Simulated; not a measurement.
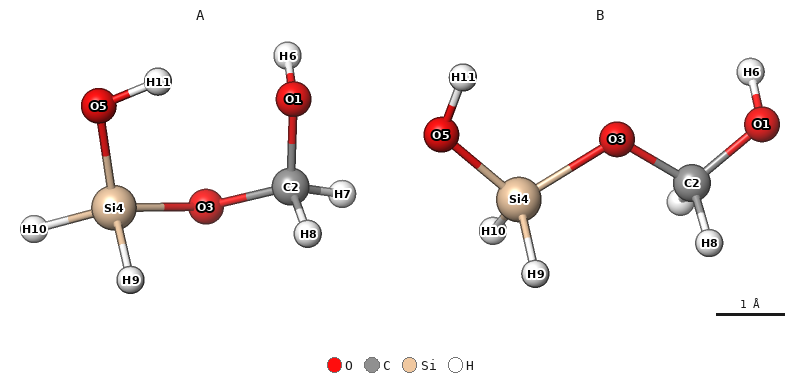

Two geometries of CH6O3Si (coarse preliminary run), drawn at one scale. One is the start of a relaxation, the other its converged end. The picture is a ball-and-stick view, seen at a tilt.

Computed with RKS PBE-D4/def2-SVP. Set-up: force threshold 0.03 eV/Å; at most 200 steps.

> Which of the two is the end point?

Structure A is the relaxed one. The start comes from a force field. The largest move after the best rigid fit is that of O3, 1.45 Å. By element the largest moves are O 1.45 Å, H 1.43 Å, Si 0.29 Å, C 0.06 Å. Some distances before and after: Si4–H9 1.402 → 1.508 Å, Si4–O5 1.594 → 1.673 Å, O1–C2 1.355 → 1.419 Å, C2–H7 1.074 → 1.114 Å. Among the angles between lasting bonds that change: Si4–O5–H11 115.2° → 108.8°, O1–C2–O3 106.8° → 112.7°, O3–C2–H7 110.6° → 107.2°. Among other motions, groups turn about O3–Si4 by about 120°, C2–O3 by about 110°, Si4–O5 by about 25°. Over 24 accepted moves (25 points after the start) the energy falls by 0.705 eV. The largest force component goes from 3.6 to 0.027 eV/Å. The line search rejected the trial step at point 4 of the run, counted from 0. The forces were under the threshold at step 23 (counted from 0), but the run went on from there.

The run behind this (11 atoms in its input) needed 30 s of wall time on 4 threads of Arm Neoverse V1. The command was `dft run in.yaml --threads 4 --pin off --events-out ev --progress --plain --max-ram 10444MiB`. The host was shared with other jobs. The program was a development build.
